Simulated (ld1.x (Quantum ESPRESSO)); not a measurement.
# Tb: generating and testing a TM potential

Do these settings give a usable potential? It is generated, then checked for transferability, scattering, ghosts and hardness.

Method: ld1.x (Quantum ESPRESSO) 7.5, PBE, scalar-relativistic.

### Step 1. Settings

Typed settings, in words:

- element: terbium (Tb, Z = 65)
- type: norm-conserving Troullier–Martins (Kleinman–Bylander form)
- frozen core: [Xe]
- valence charge: 11
- reference configuration: 4f9 5d0.5 6s1.5 6p0
- partial waves: 6s (bound): rc 3.50 bohr; 6p (bound, empty): rc 1.95 bohr; 4f (bound): rc 1.45 bohr; 5d (bound): rc 2.40 bohr
- local potential: the d channel
- core correction: a·sin(br)/r model core inside 0.70 bohr

An earlier all-electron run gives the scale for the radii.

All-electron outer shells of the reference configuration (PBE, scalar-relativistic, ld1.x):

```json
{"shell": "5s", "level (eV)": "-46.97", "outermost node (bohr)": "0.64", "outermost maximum (bohr)": "1.18"}
{"shell": "5p", "level (eV)": "-24.35", "outermost node (bohr)": "0.69", "outermost maximum (bohr)": "1.35"}
{"shell": "6s", "level (eV)": "-3.55", "outermost node (bohr)": "1.61", "outermost maximum (bohr)": "3.54"}
{"shell": "4f", "level (eV)": "-2.56", "outermost node (bohr)": "–", "outermost maximum (bohr)": "0.56"}
{"shell": "6p", "level (eV)": "-1.12", "outermost node (bohr)": "1.96", "outermost maximum (bohr)": "4.96"}
{"shell": "5d", "level (eV)": "-1.07", "outermost node (bohr)": "0.78", "outermost maximum (bohr)": "2.17"}
```

### Step 2. The generation run

Tb.in reads:

```
 &input
   title='Tb', zed=65., rel=1, dft='PBE', iswitch=3,
   config='[Xe] 4f9 5d0.5 6s1.5 6p0',
   nld=4, rlderiv=3.80, eminld=-2.0, emaxld=5.0, deld=0.02
 /
 &inputp
   pseudotype=2, tm=.true., lloc=2,
   nlcc=.true., rcore=0.70,
   file_pseudopw='Tb.UPF', file_wfcaegen='ae.wfc', file_wfcncgen='nc.wfc', file_beta='beta', file_chi='chi'
 /
4
6S  1  0   1.50   0.00  3.50  3.50  0.0
6P  2  1   0.00   0.00  1.95  1.95  0.0
4F  4  3   9.00   0.00  1.45  1.45  0.0
5D  3  2   0.50   0.00  2.40  2.40  0.0
 &test
   configts(1)='4f9 5d0.5 6s1.5 6p0'
 /
```

Command:

```console
$ ld1.x < Tb.in > Tb.out
```

What the program wrote to Tb.out (without the banner and most projector matrices):

```text
     Program LD1 v.7.5
     --------------------------- All-electron run ----------------------------

     Tb
     scalar relativistic calculation

     atomic number is 65.00
     dft =PBE   lsd =0 sic =0 latt =0  beta=0.20 tr2=1.0E-14
     Exchange-correlation= PBE
                           (   1   4   3   4   0   0   0)
     mesh =1263 r(mesh) =  99.54529 a.u. xmin = -7.00 dx = 0.01250
     1 Ry =  13.60569312 eV, c = 137.03599908

     n l     nl                  e(Ry)          e(Ha)          e(eV)
     1 0     1S 1( 2.00)     -3811.7745     -1905.8873    -51861.8344
     2 0     2S 1( 2.00)      -631.8378      -315.9189     -8596.5915
     2 1     2P 1( 6.00)      -561.3955      -280.6977     -7638.1743
     3 0     3S 1( 2.00)      -140.1134       -70.0567     -1906.3401
     3 1     3P 1( 6.00)      -118.3935       -59.1967     -1610.8255
     4 0     4S 1( 2.00)       -27.7231       -13.8616      -377.1923
     4 1     4P 1( 6.00)       -20.5737       -10.2868      -279.9192
     3 2     3D 1(10.00)       -90.1123       -45.0561     -1226.0401
     5 0     5S 1( 2.00)        -3.4523        -1.7262       -46.9711
     5 1     5P 1( 6.00)        -1.7900        -0.8950       -24.3547
     4 2     4D 1(10.00)       -10.7649        -5.3824      -146.4637
     4 3     4F 1( 9.00)        -0.1883        -0.0942        -2.5625
     5 2     5D 1( 0.50)        -0.0789        -0.0394        -1.0729
     6 0     6S 1( 1.50)        -0.2612        -0.1306        -3.5542
     6 1     6P 1( 0.00)        -0.0826        -0.0413        -1.1235

     final scf error:  3.6E-15 reached in  32 iterations

     Etot =  -23417.800269 Ry,  -11708.900135 Ha, -318615.404078 eV

     Ekin =   25206.859987 Ry,   12603.429993 Ha,  342956.801571 eV
     Encl =  -57234.294175 Ry,  -28617.147087 Ha, -778712.242652 eV
     Eh   =    9121.416769 Ry,    4560.708384 Ha,  124103.197404 eV
     Exc  =    -511.782850 Ry,    -255.891425 Ha,   -6963.160401 eV

     normalization and overlap integrals

     s(1S/1S) =  1.000000  <r> =   0.0215  <r2> =    0.0006  r(max) =   0.0136
     s(2S/2S) =  1.000000  <r> =   0.0915  <r2> =    0.0099  r(max) =   0.0772
     s(2P/2P) =  1.000000  <r> =   0.0809  <r2> =    0.0080  r(max) =   0.0632
     s(3S/3S) =  1.000000  <r> =   0.2393  <r2> =    0.0655  r(max) =   0.2205
     s(3P/3P) =  1.000000  <r> =   0.2381  <r2> =    0.0657  r(max) =   0.2150
     s(4S/4S) =  1.000000  <r> =   0.5414  <r2> =    0.3309  r(max) =   0.5031
     s(4P/4P) =  1.000000  <r> =   0.5736  <r2> =    0.3743  r(max) =   0.5289
     s(3D/3D) =  1.000000  <r> =   0.2165  <r2> =    0.0551  r(max) =   0.1761
     s(5S/5S) =  1.000000  <r> =   1.3276  <r2> =    1.9862  r(max) =   1.1772
     s(5P/5P) =  1.000000  <r> =   1.5767  <r2> =    2.8368  r(max) =   1.3507
     s(4D/4D) =  1.000000  <r> =   0.6237  <r2> =    0.4516  r(max) =   0.5491
     s(4F/4F) =  1.000001  <r> =   0.9135  <r2> =    1.1818  r(max) =   0.5561
     s(5D/5D) =  1.000000  <r> =   3.6752  <r2> =   17.7132  r(max) =   2.1719
     s(6S/6S) =  1.000000  <r> =   4.2282  <r2> =   20.4255  r(max) =   3.5364
     s(6P/6P) =  1.000000  <r> =   6.1794  <r2> =   44.3077  r(max) =   4.9561

     ------------------------ End of All-electron run ------------------------

     --------------------- Generating NC pseudopotential ---------------------

      Generating local pot.: lloc=2, matching radius rcloc =   2.4000

      Computing core charge for nlcc:

       r > 0.71 : true rho core
       r < 0.71 : rho core = a sin(br)/r    a=  64.44  b=   3.59

      Integrated core pseudo-charge :  25.79

      Wfc   6S  rcut= 3.492  Using Troullier-Martins method
     Message from routine find_coeff:
     giving up minimization, the error is still 0.3006E+03

      Wfc   6P  rcut= 1.965  Using Troullier-Martins method

      Wfc   4F  rcut= 1.456  Using Troullier-Martins method

     ------------------- End of pseudopotential generation -------------------

     [... the all-electron block is printed once more ...]


     Computing logarithmic derivative in   3.78817

       Warning: n=2, l=1 expected 0 nodes, found 1
       Setting wfc to zero for this iteration
       (This warning will only be printed once per wavefunction)

     Computing logarithmic derivative in   3.78817
     Computing the partial wave expansion
     R is outside the sphere for l=    0 j= 0.00
     R is outside the sphere for l=    1 j= 0.00
       no projector for channel:   2
     R is outside the sphere for l=    3 j= 0.00

     ---------------------- Testing the pseudopotential ----------------------

     Tb
     scalar relativistic calculation

     atomic number is 65.00   valence charge is 11.00
     dft =PBE   lsd =0 sic =0 latt =0  beta=0.20 tr2=1.0E-14
     mesh =1263 r(mesh) =  99.54529 xmin = -7.00 dx = 0.01250

     n l     nl             e AE (Ry)        e PS (Ry)    De AE-PS (Ry)
     4 3     4F   1( 9.00)       -0.18834       -0.18834       -0.00000
     3 2     5D   1( 0.50)       -0.07886       -0.07885       -0.00000
     1 0     6S   1( 1.50)       -0.26123       -0.26123        0.00000
     2 1     6P   1( 0.00)       -0.08257       -0.08257        0.00000

     eps = 9.6E-15  iter =  9

     Etot =  -23417.800269 Ry,  -11708.900135 Ha, -318615.404078 eV
     Etotps =  -153.215441 Ry,     -76.607721 Ha,   -2084.602273 eV

     Ekin =     236.888551 Ry,     118.444275 Ha,    3223.032924 eV
     Encl =    -206.809041 Ry,    -103.404520 Ha,   -2813.780346 eV
     Ehrt =      89.749722 Ry,      44.874861 Ha,    1221.107176 eV
     Ecxc =     -89.846920 Ry,     -44.923460 Ha,   -1222.429624 eV
     (Ecc =     -62.929635 Ry,     -31.464818 Ha,    -856.201303 eV)
     Epseu=    -183.197753 Ry,     -91.598876 Ha,   -2492.532404 eV

     ---------------------- End of pseudopotential test ----------------------
```

Run time: 2.4 s. Hardware: 1 thread of Neoverse-V2, shared host. This counts the later configuration tests of the new file too.

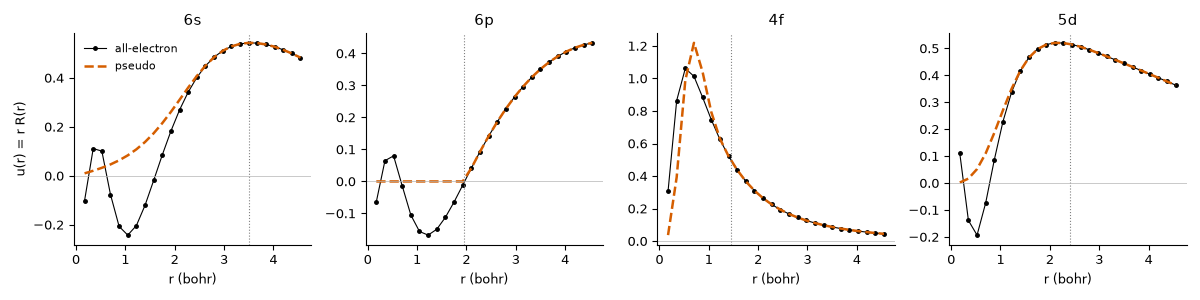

Bound waves of the atom and their pseudo partners (6s, 6p, 4f, 5d), with the matching radii dotted. The curves join 26 sampled radii, too few to resolve the innermost nodes.

(Part 1 of 2 ends here.)
